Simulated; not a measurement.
# Simulated scanning tunnelling microscopy of Pt(311)

Constant-current images of Pt(311), simulated with PBEsol, 22 × 14 k-points in the plane, at a sample bias of −1.5 V and +1.5 V. Heights count from the topmost atom.

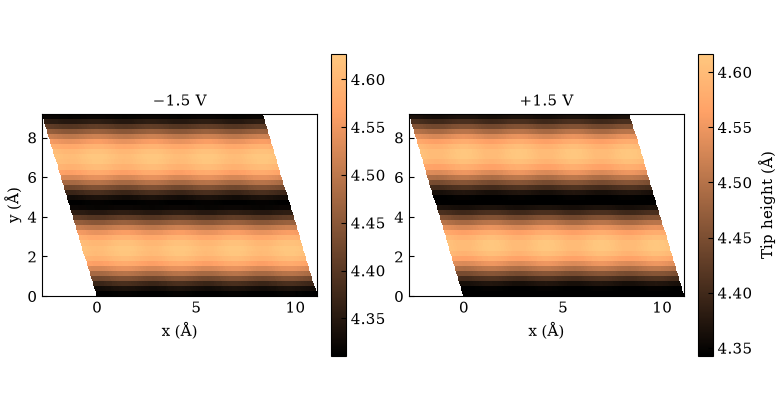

At −1.5 V, where electrons tunnel out of filled states of the sample, the tip stands highest along rows of Pt atoms, and its height varies by 0.32 Å. At +1.5 V, where electrons tunnel into empty states of the sample, the tip stands highest along rows of Pt atoms, and its height varies by 0.27 Å. Both polarities show the maximum at the same kind of site. The images rest on the density of states at the tip's centre (Tersoff–Hamann), without a real tip's shape or forces.

Run time: 4 min on 4 threads of Arm Neoverse V1, shared host (SCF and DOS, PBEsol, Pt, 8 atoms, k-mesh 22×14×1, cutoff 420 eV).
